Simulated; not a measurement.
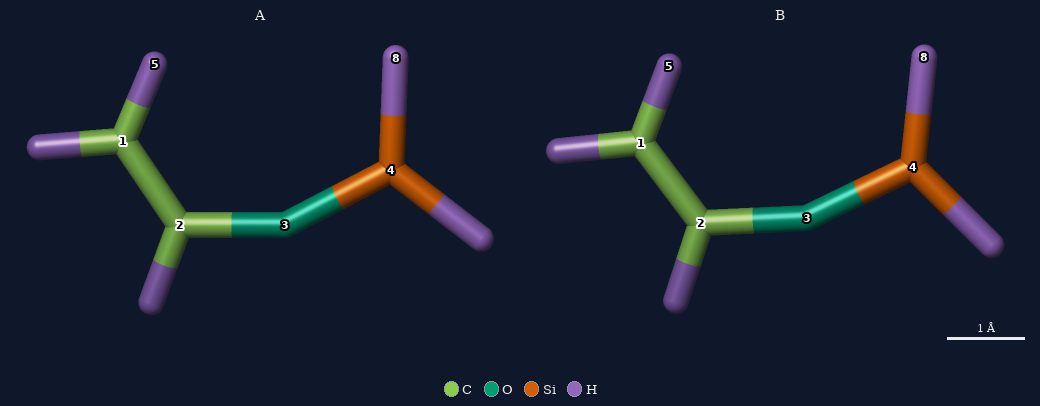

Two geometries of C$_{2}$H$_{5}$OSi (charge +1), drawn at one scale. One is the start of a relaxation, the other its converged end. The picture is a stick view, seen at a tilt.

These are results of UKS PBE0-D4/def2-SVP, not measurements. Set-up: collinear spin; force threshold 0.02 eV/Å; at most 40 steps.

**Which geometry has the lower energy?**

Structure A is the relaxed one. The run prepares the start of a later molecular dynamics calculation, from a guessed geometry. The largest move after the best rigid fit is that of an H atom, 0.15 Å. By element the largest moves are H 0.15 Å, O 0.09 Å, Si 0.04 Å, C 0.04 Å. Near-neighbour distances that change, for instance: H–Si 1.445 → 1.471 Å, O–Si 1.556 → 1.578 Å, C–H 1.077 → 1.093 Å, C–C 1.316 → 1.327 Å. Among the angles between lasting bonds that change: O–Si–H 108.6° → 114.3°, C–O–Si 156.9° → 152.5°, H–Si–H 128.6° → 125.1°. Over 6 geometry steps the energy falls by 1.61 kcal/mol. Largest force component: 1.1 eV/Å at the start, 0.012 eV/Å at the end. Cost: 34 s on 2 threads of Arm Neoverse N1 (shared host), peak memory 0.21 GiB.
